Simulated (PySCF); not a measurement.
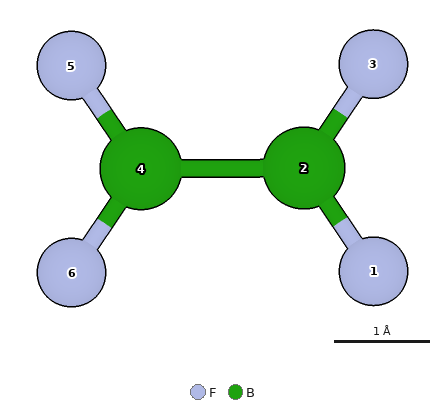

Fig. 1: The structure (ball-and-stick view, seen on its broad side; atoms are numbered from 1 in the order of the input). Bond lengths as drawn: B–B 1.72 Å and B–F 1.32 Å.

# Single-point calculation of B2F4 (charge +1)

The run: single-point calculation of B2F4 (diboron tetrafluoride), charge +1, multiplicity 2. Method and program: SCS-MP2/6-31G*, UHF (PySCF 2.14.0).

The geometry is that of the parent species in another charge or spin state. The geometry comes from this level: GFN2-xTB.

## The input (input.py)
```python
from pyscf import gto, mp

molecule = gto.M(
    atom='''
F      1.460172    -1.375267     3.048790
B      0.541614    -1.340761     0.737862
F      0.551838    -3.592407    -0.316794
B     -0.541577     1.340836    -0.737825
F     -1.465199     1.374039    -3.046730
F     -0.546849     3.593579     0.314658
''',
    verbose=3,
    max_memory=1860,
    charge=1,
    spin=1,
    basis='6-31g*',
    unit='bohr',
)

hf = molecule.UHF()
hf.conv_tol = 1e-10
hf.kernel()
if not hf.converged:
    hf = hf.newton().run(hf.mo_coeff, hf.mo_occ)

pt = mp.MP2(hf, frozen=6).run()
e_tot = hf.e_tot + 1.2 * pt.e_corr_os + pt.e_corr_ss / 3
print('E = %.10f Eh' % e_tot)
```

Hardware: 1 thread of Arm Neoverse V1, 112 GiB of memory available, shared host.

Launched with:
```bash
OMP_NUM_THREADS=1 python input.py
```

## What the program printed
```
WARN: HOMO -0.415322828183817 >= LUMO -0.415322828183817

converged SCF energy = -446.869413760886  <S^2> = 0.76100376  2S+1 = 2.0109737
E(UMP2) = -447.700984950582  E_corr = -0.831571189696558
E(SCS-UMP2) = -447.661940616498  E_corr = -0.792526855611677
E = -447.6619406165 Eh
```

## Key numbers

```json
{"quantity": "outcome", "value": "converged"}
{"quantity": "total energy", "value": "−447.661941 hartree"}
{"quantity": "SCF energy", "value": "−446.869414 hartree"}
{"quantity": "correlation energy", "value": "−0.792527 hartree"}
{"quantity": "basis functions", "value": "84"}
{"quantity": "⟨S²⟩", "value": "0.761"}
{"quantity": "wall time", "value": "3.6 s"}
{"quantity": "peak memory", "value": "0.22 GiB"}
```

## Remarks

Further notes kept with the run: dipole of an ion depends on the origin.
